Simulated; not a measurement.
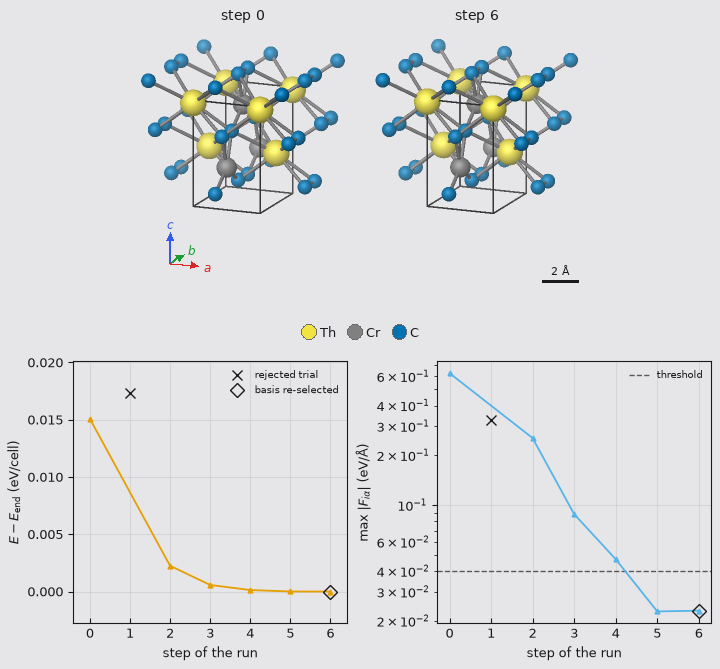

First and last geometry of a relaxation of a crystal of ThCrC2 (built on the CeNiC2 type) (coarse preliminary run), with the history of the run. Style: ball-and-stick. Shown: the conventional cell (2 times the calculation's cell), slightly off an axis. Lengths and directions refer to the drawn axes.

Case: volume 15.566 Å^3/atom.

Computed with an electronic-structure code, DFT PBEsol, scalar-relativistic, plane waves, PAW.

Input
```yaml
crystal:
  lattice:
    - [4.1130656594, 0.0, 0.0]
    - [0.0, 2.4201037586, 3.1276368483]
    - [0.0, -2.4201037586, 3.1276368483]
  atoms:
    - { symbol: Th, position: [0.0, -0.025673569, -0.025673569] }
    - { symbol: Cr, position: [0.5, 0.3984288901, 0.3984288901], spin: 2.06 }
    - { symbol: C, position: [0.5, 0.5665612116, 0.8634834672] }
    - { symbol: C, position: [0.5, 0.8634834672, 0.5665612116] }
basis:
  ecutwfc: 420
  ecutrho_ratio: 4
kpoints:
  mp_grid: { grid: [4, 6, 6] }
hamiltonian:
  xc: pbesol
scf:
  occupations: { method: gaussian, width: 0.05 }
output:
  forces: true
  stress: true
  eigenvalues: true
  populations: true
magnetization:
  spin_polarized: true
relax:
  f_tol: 0.04
  max_steps: 40
  cell: { stress_tol: 0.4, fix: [volume] }
```

Command:
```bash
dft run input.yaml --threads 4 --pin off --max-ram 4096MiB --backend cpu --events-out ev --progress --plain --runs-dir out
```

### Read the history and describe the run.

It converged. The atom that moves furthest relative to the cell is Th1 (0.034 Å along +c). By element the largest moves are Th 0.034 Å, C 0.021 Å. Cr stays in place. The drawn cell changes at constant volume: a 4.113 → 4.075 Å (−0.9 %), b 4.840 → 4.855 Å (+0.3 %), c 6.255 → 6.294 Å (+0.6 %). Near-neighbour distances that change, for instance: Th1–C3 3.065 → 3.028 Å, C3–C4 1.437 → 1.465 Å, Th1–C3 (another image) 2.716 → 2.743 Å, Th1–Cr2 3.357 → 3.331 Å. The space group stays Amm2 (No. 38). After 4 accepted moves (6 points after the start) the energy has fallen by 15.1 meV per cell of the calculation. The largest force component goes from 0.63 to 0.023 eV/Å. Pressure: −16.23 GPa at the start and −17.69 GPa at the end. The line search rejected the trial step at point 1 of the run. The SCF was repeated once at an unchanged geometry on a basis and grid sized afresh for the cell, which shifted the energy by less than 0.05 meV per cell of the calculation at most. The run took 35 s on 4 threads of Arm Neoverse V1, with other jobs on the host, peak memory 0.5 GiB.

```json
{"step": "0", "E − E(0), meV/atom": "0.00", "largest force component, eV/Å": "0.6276", "pressure, GPa": "-16.23", "note": ""}
{"step": "1", "E − E(0), meV/atom": "0.56", "largest force component, eV/Å": "0.3281", "pressure, GPa": "-17.61", "note": "rejected"}
{"step": "2", "E − E(0), meV/atom": "-3.21", "largest force component, eV/Å": "0.2543", "pressure, GPa": "-17.29", "note": ""}
{"step": "3", "E − E(0), meV/atom": "-3.63", "largest force component, eV/Å": "0.0883", "pressure, GPa": "-17.60", "note": ""}
{"step": "4", "E − E(0), meV/atom": "-3.74", "largest force component, eV/Å": "0.0472", "pressure, GPa": "-17.69", "note": ""}
{"step": "5", "E − E(0), meV/atom": "-3.77", "largest force component, eV/Å": "0.0228", "pressure, GPa": "-17.69", "note": ""}
{"step": "6", "E − E(0), meV/atom": "-3.77", "largest force component, eV/Å": "0.0230", "pressure, GPa": "-17.69", "note": "same geometry, new basis"}
```

Limits of the set-up: the k-point mesh is coarse for a cell with partly filled bands.
